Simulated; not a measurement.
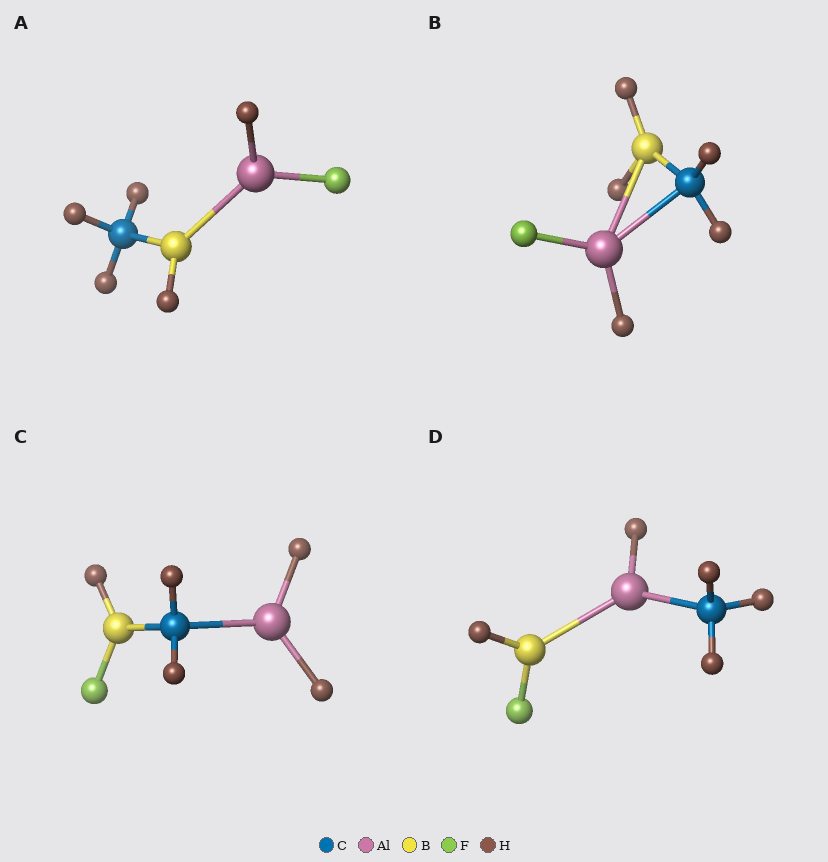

4 stationary structures of one formula. Geometries: PBE0-D4/def2-TZVP. Electronic energies: RHF-CCSD(T) (frozen core)/def2-TZVPP, without zero-point energy. No frequency run is at hand to confirm each as a minimum. Each is one conformer, not always the lowest.

**Which is lowest in energy, and by how much?**

B is lowest; C lies 0.470 eV above it, A lies 0.692 eV above it, D lies 1.324 eV above it.

Cost: 4 timed runs behind this (CCSD(T)/def2-TZVPP; inputs of 9 atoms) took 21 to 22 s of wall time each, on 2 threads of Intel Xeon 6975P-C. The hosts were shared, and the program was a development build.
